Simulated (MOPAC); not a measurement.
**Frequency calculation of C₃H₅AlClF (part 1 of 3)**

System: C₃H₅AlClF, SMILES C=C[CH2][Al]([F])[Cl].
Method: MNDOD, closed shell (MOPAC 23.2.5).

The geometry was optimised with MNDOD.

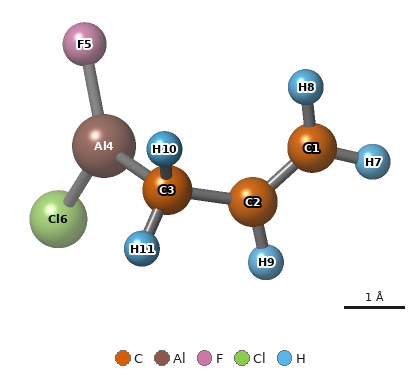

Fig. 1: The structure (ball-and-stick view, seen at a tilt; atoms are numbered from 1 in the order of the input). Sticks mark near contacts.

The input (c3h5alclf.mop)
```
mndod thermo(200,600,200) force aux(precision=9) threads=1
C3H5AlClF, MNDOD

C     -0.088819 +1    -1.975148 +1    -0.606815 +1
C      0.524048 +1    -1.070838 +1     0.179307 +1
C      0.819245 +1     0.371856 +1    -0.160682 +1
Al    -0.720004 +1     1.492175 +1     0.328584 +1
F     -1.895715 +1     1.976246 +1    -0.856248 +1
Cl    -1.021511 +1     2.131825 +1     2.291490 +1
H     -0.251807 +1    -3.004723 +1    -0.287858 +1
H     -0.459626 +1    -1.770068 +1    -1.611175 +1
H      0.877290 +1    -1.386852 +1     1.171762 +1
H      1.050954 +1     0.488708 +1    -1.252670 +1
H      1.738491 +1     0.705739 +1     0.390370 +1
```

Run on 1 thread of Arm Neoverse N1, 54 GiB of memory available, shared host.

Run as:
```bash
mopac c3h5alclf.mop
```

Output
```
MOPAC v23.2.5
MNDOD CALCULATION RESULTS

 *  MNDOD      - The MNDOD Hamiltonian to be used
 *  FORCE      - FORCE CALCULATION SPECIFIED
 *  THREADS=1  - MULTI-THREADING NOT USED
 *  AUX        - OUTPUT AUXILIARY INFORMATION
 *  THERMO     - THERMODYNAMIC QUANTITIES TO BE CALCULATED
mndod thermo(200,600,200) force aux(precision=9) threads=1
 C3H5AlClF, MNDOD

   ATOM   CHEMICAL          X               Y               Z
  NUMBER   SYMBOL      (ANGSTROMS)     (ANGSTROMS)     (ANGSTROMS)

     1       C         -0.08881900  *  -1.97514800  *  -0.60681500  *
     2       C          0.52404800  *  -1.07083800  *   0.17930700  *
     3       C          0.81924500  *   0.37185600  *  -0.16068200  *
     4      Al         -0.72000400  *   1.49217500  *   0.32858400  *
     5       F         -1.89571500  *   1.97624600  *  -0.85624800  *
     6      Cl         -1.02151100  *   2.13182500  *   2.29149000  *
     7       H         -0.25180700  *  -3.00472300  *  -0.28785800  *
     8       H         -0.45962600  *  -1.77006800  *  -1.61117500  *
     9       H          0.87729000  *  -1.38685200  *   1.17176200  *
    10       H          1.05095400  *   0.48870800  *  -1.25267000  *
    11       H          1.73849100  *   0.70573900  *   0.39037000  *

          CARTESIAN COORDINATES

    NO.       ATOM           X           Y           Z

     1         C         -0.0888     -1.9751     -0.6068
     2         C          0.5240     -1.0708      0.1793
     3         C          0.8192      0.3719     -0.1607
     4        Al         -0.7200      1.4922      0.3286
     5         F         -1.8957      1.9762     -0.8562
     6        Cl         -1.0215      2.1318      2.2915
     7         H         -0.2518     -3.0047     -0.2879
     8         H         -0.4596     -1.7701     -1.6112
     9         H          0.8773     -1.3869      1.1718
    10         H          1.0510      0.4887     -1.2527
    11         H          1.7385      0.7057      0.3904

           Empirical Formula: C3 H5 Al F Cl  =    11 atoms

      MOLECULAR POINT GROUP   :   C1

      RHF CALCULATION, NO. OF DOUBLY OCCUPIED LEVELS = 17

          HEAT OF FORMATION =    -139.344493 KCALS/MOLE

          CARTESIAN COORDINATE DERIVATIVES

   NUMBER  ATOM         X            Y            Z

     1       C      0.001177     0.000158    -0.003791
     2       C      0.000898     0.001583     0.001135
     3       C      0.000070     0.000086    -0.000745
     4      Al      0.000189     0.000486     0.001171
     5       F      0.000869    -0.001356    -0.000088
     6      Cl     -0.000332     0.001017    -0.000909
     7       H      0.000838    -0.000267     0.000627
     8       H     -0.002263     0.002449     0.000984
     9       H      0.001564    -0.002325    -0.000290
    10       H     -0.000103    -0.001217     0.000511
    11       H     -0.002907    -0.000612     0.001396

 DIPOLE           X         Y         Z       TOTAL
 POINT-CHG.     0.447    -0.989    -0.862     1.386
 HYBRID        -0.343     0.069    -0.455     0.574
 SUM            0.105    -0.920    -1.317     1.610

          GRADIENT NORM =   0.00780

          MOLECULAR WEIGHT =  122.51

          ROTATIONAL CONSTANTS IN CM(-1)

          A =    0.10310875   B =    0.04189216   C =    0.03367611

           PRINCIPAL MOMENTS OF INERTIA IN UNITS OF 10**(-40)*GRAM-CM**2

          A =      271.4997   B =      668.2394   C =      831.2715

          ORIENTATION OF MOLECULE IN FORCE CALCULATION

    NO.       ATOM         X         Y         Z

     1          C      -2.3968   -1.2483   -1.6754
     2          C      -1.0509   -1.2483   -1.6754
     3          C      -0.1457   -0.0381   -1.6754
     4         Al       0.1919    0.5320    0.1752
     5          F      -0.7103    1.8299    0.8977
     6         Cl       1.6309   -0.4068    1.3588
     7          H      -2.9765   -2.1714   -1.6887
     8          H      -3.0145   -0.3501   -1.6724
     9          H      -0.5227   -2.2127   -1.6974
    10          H      -0.5995    0.8039   -2.2627
    11          H       0.8191   -0.2923   -2.1899

    FIRST DERIVATIVES WILL BE USED IN THE CALCULATION OF SECOND DERIVATIVES

          ESTIMATED TIME TO COMPLETE CALCULATION =        0.77 SECONDS

    FOR POINT-GROUP C1   THERE ARE   1 UNIQUE SYMMETRY FUNCTIONS.

 STEP:   1 TIME =     0.02 SECS, INTEGRAL =      0.02 TIME LEFT: 172799.97
 STEP:   2 TIME =     0.01 SECS, INTEGRAL =      0.03 TIME LEFT: 172799.96
 STEP:   3 TIME =     0.02 SECS, INTEGRAL =      0.04 TIME LEFT: 172799.95
 STEP:   4 TIME =     0.02 SECS, INTEGRAL =      0.06 TIME LEFT: 172799.93
 STEP:   5 TIME =     0.02 SECS, INTEGRAL =      0.07 TIME LEFT: 172799.91
 STEP:   6 TIME =     0.02 SECS, INTEGRAL =      0.09 TIME LEFT: 172799.90
 STEP:   7 TIME =     0.02 SECS, INTEGRAL =      0.11 TIME LEFT: 172799.88
 STEP:   8 TIME =     0.02 SECS, INTEGRAL =      0.12 TIME LEFT: 172799.87
 STEP:   9 TIME =     0.02 SECS, INTEGRAL =      0.14 TIME LEFT: 172799.85
 STEP:  10 TIME =     0.02 SECS, INTEGRAL =      0.15 TIME LEFT: 172799.84
 STEP:  11 TIME =     0.02 SECS, INTEGRAL =      0.17 TIME LEFT: 172799.82
 STEP:  12 TIME =     0.02 SECS, INTEGRAL =      0.18 TIME LEFT: 172799.80
 STEP:  13 TIME =     0.02 SECS, INTEGRAL =      0.20 TIME LEFT: 172799.79
 STEP:  14 TIME =     0.01 SECS, INTEGRAL =      0.21 TIME LEFT: 172799.78
 STEP:  15 TIME =     0.02 SECS, INTEGRAL =      0.23 TIME LEFT: 172799.76
 STEP:  16 TIME =     0.02 SECS, INTEGRAL =      0.24 TIME LEFT: 172799.75
 STEP:  17 TIME =     0.01 SECS, INTEGRAL =      0.25 TIME LEFT: 172799.73
 STEP:  18 TIME =     0.02 SECS, INTEGRAL =      0.27 TIME LEFT: 172799.72
 STEP:  19 TIME =     0.02 SECS, INTEGRAL =      0.29 TIME LEFT: 172799.70
 STEP:  20 TIME =     0.01 SECS, INTEGRAL =      0.30 TIME LEFT: 172799.69
 STEP:  21 TIME =     0.02 SECS, INTEGRAL =      0.31 TIME LEFT: 172799.68
 STEP:  22 TIME =     0.02 SECS, INTEGRAL =      0.33 TIME LEFT: 172799.66
 STEP:  23 TIME =     0.02 SECS, INTEGRAL =      0.34 TIME LEFT: 172799.64
 STEP:  24 TIME =     0.02 SECS, INTEGRAL =      0.36 TIME LEFT: 172799.63
 STEP:  25 TIME =     0.02 SECS, INTEGRAL =      0.38 TIME LEFT: 172799.61
 STEP:  26 TIME =     0.01 SECS, INTEGRAL =      0.39 TIME LEFT: 172799.60
 STEP:  27 TIME =     0.02 SECS, INTEGRAL =      0.40 TIME LEFT: 172799.59
 STEP:  28 TIME =     0.02 SECS, INTEGRAL =      0.42 TIME LEFT: 172799.57
 STEP:  29 TIME =     0.02 SECS, INTEGRAL =      0.43 TIME LEFT: 172799.55
 STEP:  30 TIME =     0.02 SECS, INTEGRAL =      0.45 TIME LEFT: 172799.54
 STEP:  31 TIME =     0.01 SECS, INTEGRAL =      0.46 TIME LEFT: 172799.53
 STEP:  32 TIME =     0.02 SECS, INTEGRAL =      0.48 TIME LEFT: 172799.51
 STEP:  33 TIME =     0.01 SECS, INTEGRAL =      0.49 TIME LEFT: 172799.50

(To convert to Hartree/Bohr^2, multiply by (10^(-21) x N x a0^2)/(4.184 x 627.51) =  0.0642)

           FORCE MATRIX IN MILLIDYNES/ANGSTROM

                  C  1       C  2       C  3      Al  4       F  5      Cl  6
 ------------------------------------------------------------------------------
     C    1  17.914587
     C    2   9.573551  17.659048
     C    3   0.762814   4.685960  12.777045
    Al    4   0.090972   0.480379   1.772003   7.560636
     F    5   0.007096   0.034388   0.236277   4.675551   5.034154
    Cl    6   0.004126   0.024753   0.201335   2.676060   0.273732   3.028589
     H    7   5.765739   0.697085   0.136691   0.013933   0.003334   0.001974
     H    8   5.776086   0.665755   0.061759   0.031628   0.003740   0.003432
     H    9   0.720301   5.520050   0.579096   0.065132   0.003270   0.005473
     H   10   0.031058   0.623091   4.998194   0.409875   0.014381   0.048246
     H   11   0.052201   0.643888   5.000339   0.406442   0.042940   0.009670

                  H  7       H  8       H  9       H 10       H 11
 ------------------------------------------------------------------
     H    7   6.496409
     H    8   0.575890   6.485634
     H    9   0.071306   0.147042   6.299057
     H   10   0.011601   0.014058   0.046979   5.781738
     H   11   0.015757   0.004447   0.021134   0.582092   5.788164

          HEAT OF FORMATION =    -139.344493 KCALS/MOLE

          ZERO POINT ENERGY      48.691 KCAL/MOL

           NORMAL COORDINATE ANALYSIS (Total motion = 1 Angstrom)

   Root No.       1         2         3         4         5         6         7         8

                 1 A       2 A       3 A       4 A       5 A       6 A       7 A       8 A

                  22.3      63.9     136.2     171.8     198.0     288.9     436.5     491.2

           1   -0.0395    0.0279    0.0264   -0.0137    0.0052   -0.0374   -0.0342   -0.0019
           2    0.0867    0.0353    0.0219   -0.0118    0.0062   -0.0333   -0.0483   -0.0081
           3   -0.0263    0.1241    0.0025    0.0006    0.0029   -0.0179    0.0048   -0.0092
           4   -0.0394    0.0285    0.0265   -0.0136    0.0055   -0.0374   -0.0337   -0.0029
           5    0.0043    0.0192   -0.0014    0.0302   -0.0430   -0.0282    0.0709    0.0341
           6    0.0011   -0.0308    0.0956    0.0439   -0.0093   -0.0481   -0.0053    0.0468
           7    0.0342    0.0410    0.0425   -0.0412    0.0402   -0.0085    0.0503    0.0219
           8   -0.0507    0.0110   -0.0113    0.0529   -0.0660   -0.0489    0.0096    0.0138
           9    0.0032   -0.0304    0.0088   -0.0411   -0.0542    0.0363   -0.0214    0.0947
          10    0.0055    0.0032    0.0022    0.0577   -0.0151    0.0706   -0.0080    0.0383
          11   -0.0277   -0.0010    0.0412    0.0022    0.0178    0.0866   -0.0027   -0.0297
          12    0.0013   -0.0201   -0.0023   -0.0451   -0.0706   -0.0064    0.0023    0.0152
          13   -0.0482   -0.0353   -0.0504   -0.0056    0.0883   -0.0426    0.0008    0.0293
          14   -0.0584   -0.0266   -0.0023   -0.0607   -0.0377   -0.0021    0.0040   -0.0445
          15   -0.0106   -0.0223    0.0062   -0.0085    0.1549    0.0183    0.0016   -0.0266
          16    0.0379   -0.0212   -0.0119   -0.0116   -0.0569    0.0000    0.0070   -0.0524
          17    0.0370   -0.0104   -0.0318    0.0035    0.0481   -0.0209   -0.0031    0.0334
          18    0.0133    0.0014   -0.0425    0.0377   -0.0062    0.0086    0.0043   -0.0436
          19   -0.0956    0.0156    0.0106    0.0169   -0.0308   -0.0317    0.0820    0.0439
          20    0.1219    0.0429    0.0307   -0.0323    0.0284   -0.0352   -0.1248   -0.0348
          21   -0.0271    0.1193    0.0797    0.0768    0.0389   -0.1392    0.0555   -0.2196
          22    0.0153    0.0382    0.0425   -0.0428    0.0397   -0.0429   -0.1439   -0.0443
          23    0.1245    0.0424    0.0335   -0.0318    0.0305   -0.0383   -0.1266   -0.0391
          24   -0.0492    0.2608   -0.1544   -0.1103   -0.0222    0.1333   -0.0366    0.1457
          25   -0.0978    0.0153    0.0134    0.0147   -0.0265   -0.0480   -0.0208    0.0032
          26   -0.0281    0.0156   -0.0127    0.0419   -0.0605   -0.0304    0.0694    0.0371
          27    0.0240   -0.1651    0.2520    0.1533    0.0185   -0.1830    0.0267   -0.0539
          28    0.1029    0.0521    0.0610   -0.1146    0.0938    0.0296    0.1768    0.0448
          29   -0.0367    0.0106   -0.0438    0.0536   -0.0989   -0.0446    0.0188    0.0331
          30   -0.0302   -0.0395   -0.0494    0.0177   -0.1407    0.0089   -0.0983    0.0986
          31    0.0350    0.0453    0.0441   -0.0857    0.0606   -0.0014    0.0681    0.0128
          32   -0.1200    0.0040   -0.0594    0.0803   -0.1308   -0.0799   -0.1138   -0.0116
          33    0.0395   -0.0171    0.0368   -0.1351    0.0149    0.0588    0.0694    0.0806

   Root No.       9        10        11        12        13        14        15        16

                 9 A      10 A      11 A      12 A      13 A      14 A      15 A      16 A

                 593.7     718.4     788.5     886.3     986.5     999.2    1079.5    1103.9

           1   -0.0055    0.0082   -0.0109    0.0106   -0.0077    0.0246   -0.0395    0.0006
           2   -0.0024    0.0038    0.0024   -0.0007   -0.0191    0.0581   -0.0048   -0.0011
           3    0.0130    0.0054   -0.0001   -0.0000    0.0058    0.0008   -0.0007   -0.0944
           4   -0.0048    0.0056   -0.0071    0.0052   -0.0048    0.0129   -0.0080    0.0003
           5   -0.0118    0.0059    0.0152    0.0010   -0.0044    0.0092   -0.0234    0.0024
           6   -0.0777   -0.0275   -0.0000    0.0056   -0.0599   -0.0227    0.0015    0.0334
           7   -0.0017   -0.0209    0.0708   -0.0330    0.0064   -0.0343    0.0562    0.0031
           8   -0.0173    0.0185   -0.0416    0.0274    0.0078   -0.0387    0.0225    0.0023
           9    0.0011    0.1179    0.0271    0.0521    0.0100    0.0031   -0.0022    0.0021
          10    0.0391   -0.0315   -0.0116    0.0911    0.0001    0.0024    0.0035   -0.0008
          11   -0.0052    0.0161   -0.0014   -0.1341   -0.0006   -0.0014   -0.0030   -0.0004
          12    0.0510   -0.0590   -0.0225   -0.0849   -0.0051    0.0001   -0.0011    0.0004
          13    0.0009    0.0167   -0.0096   -0.1161   -0.0012   -0.0012   -0.0010    0.0003
          14   -0.0047   -0.0273    0.0166    0.1655    0.0015    0.0010    0.0014   -0.0001
          15   -0.0026   -0.0145    0.0119    0.0916    0.0010    0.0008    0.0002   -0.0002
          16   -0.0258    0.0132    0.0026   -0.0069    0.0001   -0.0002   -0.0001    0.0001
          17    0.0157   -0.0091   -0.0023    0.0042   -0.0002   -0.0000    0.0002    0.0000
          18   -0.0219    0.0118    0.0010   -0.0059    0.0000    0.0001   -0.0001    0.0000
          19   -0.0193    0.0091    0.0439   -0.0067   -0.0890    0.2683   -0.0543   -0.0129
          20    0.0010    0.0007   -0.0353    0.0107    0.0375   -0.1083    0.0019    0.0010
          21    0.3857    0.1950    0.0263    0.0448   -0.0580   -0.0101   -0.0052    0.3878
          22    0.0068    0.0092   -0.0669    0.0346    0.0663   -0.1994   -0.0635    0.0045
          23    0.0067    0.0052   -0.0387    0.0172    0.0360   -0.1109   -0.0213    0.0009
          24   -0.2618   -0.1454   -0.0270   -0.0452    0.1847    0.0618    0.0058    0.3804
          25   -0.0104    0.0224   -0.0452    0.0364    0.0284   -0.0641   -0.0805    0.0055
          26   -0.0166    0.0165   -0.0078    0.0196    0.0026   -0.0384   -0.0599    0.0067
          27    0.0258   -0.0449   -0.0224   -0.0571    0.4123    0.1325    0.0171   -0.0346
          28    0.0035    0.0512   -0.0908    0.0896    0.0661   -0.0839   -0.1678   -0.0158
          29    0.0313    0.0210    0.0966    0.0012    0.0869   -0.0850   -0.1495   -0.0233
          30    0.0670    0.0556    0.3193   -0.0716    0.0767   -0.0279   -0.0797   -0.0197
          31    0.0045    0.0575   -0.0741    0.0418    0.0193    0.0065    0.1916   -0.0131
          32    0.0267    0.0269    0.0729   -0.0554    0.0176    0.0187    0.3416   -0.0156
          33   -0.0052    0.2350   -0.2742    0.1961    0.0273    0.0480    0.1074   -0.0192

   Root No.      17        18        19        20        21        22        23        24

                17 A      18 A      19 A      20 A      21 A      22 A      23 A      24 A

                1224.9    1266.3    1339.3    1442.8    1474.5    1794.4    3172.5    3225.5
```

The MOPAC run behind this (11 atoms in its input) took 0.54 s of wall time on one thread of Arm Neoverse N1. The machine was shared with other jobs, which can slow a run.
